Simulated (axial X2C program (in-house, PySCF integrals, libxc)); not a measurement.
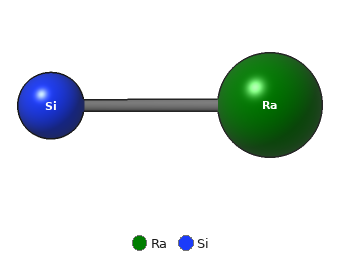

*The molecule at the reference distance of 3.292 Å.*

# Relativistic diatomic calculation, with input and output: RaSi⁻

System: RaSi⁻, single determinant with Ω = 3/2. The distance is the PBE0 minimum at charge −1.
Method: expectation values, HF and Kohn-Sham, two-component X2C with atomic mean-field Coulomb and Gaunt terms, Ra dyall-acv3z, Si dyall-av3z (cores contracted) (axial X2C program (in-house, PySCF integrals, libxc)).

**The input**
```
{"zs": [88, 14], "q": -1, "bas": ["dyall-acv3z", "dyall-av3z"], "r0": 3.17, "levels": ["PBE0", "HF", "PBE", "LDA", "B3LYP"], "nst": 3}
```

The line is the task of a batch: nuclear charges, charge, bases, the levels to run, a first guess of the distance and further settings. This report covers the levels named above. The log is that of the reference distance, started from orbitals converged before.

The run was one of a batch that the task file lists, launched with:
```bash
python <driver script> task.json out
```

**Output**
```
two-component X2C + atomic mean field  PBE0
basis functions 257  fitting functions 1349  grid points 5086
iter        total energy     max residual
   1     -25289.264812998     4.74e-05
   2     -25289.264813000     4.96e-06
converged
one-electron -34794.92138559  Coulomb 9802.48121637  exact exchange -115.38731128  xc functional -353.41903798  nuclear repulsion 198.03958805  atomic mean-field constant -26.05788256
```

**Expectation values by level of theory**

| quantity | PBE0 | HF | PBE | LDA | B3LYP |
| --- | --- | --- | --- | --- | --- |
| effective field for an electron dipole moment (GV/cm) | 4.85 | −57.3 | 0.823 | −4.91 | −1.36 |
| field gradient at the first nucleus (a.u.) | −2.81 | −3.06 | −2.59 | −2.54 | −2.81 |
| field gradient at the second nucleus (a.u.) | −0.228 | −0.124 | −0.317 | −0.377 | −0.278 |
| A∥/gI, first nucleus (MHz) | −187 | −78.7 | −115 | −18.9 | −171 |
| A∥/gI, second nucleus (MHz) | −67.2 | −86.9 | −62.9 | −25.7 | −38.9 |

Each column comes from one determinant, in a basis with contracted cores. The levels disagree widely: the effective field runs from −57.3 to 4.85 GV/cm, A∥/gI at the first nucleus runs from −187 to −18.9 MHz, A∥/gI at the second nucleus runs from −86.9 to −25.7 MHz and the field gradient at the second nucleus runs from −0.377 to −0.124 a.u. They may not all have settled in the same state, and these values aren't reliable properties of the molecule.

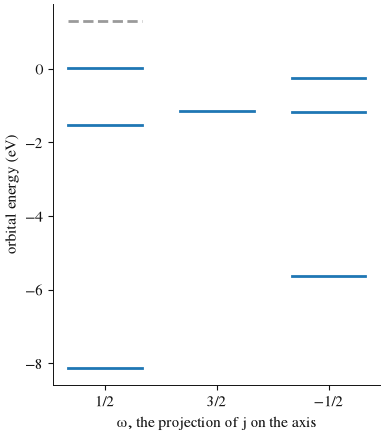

*Orbital energies (PBE0) near the frontier at 3.29 Å, filled (solid) and empty (dashed).*

The highest filled spinor (1/2; 60 % Ra s, 12 % Ra p) lies at 0.01 eV, the lowest empty one (1/2; 96 % Ra p, 3 % Ra s) at 1.29 eV. A filled level above zero is held only by the finite basis .

**Results in brief**

- outcome: converged; the levels of theory disagree widely; a filled level lies above zero
- hardware: 1 thread of Intel Xeon (Granite Rapids), 64 GiB of memory available, shared host
- wall time: 7.1 s
- peak memory: 0.55 GiB

**Remarks**

The highest filled level (PBE0, up to 0.01 eV) lies above zero. That is common for anions, where the functional's self-interaction leaves the outer electrons unbound; only the finite basis holds them, so such levels depend on it.
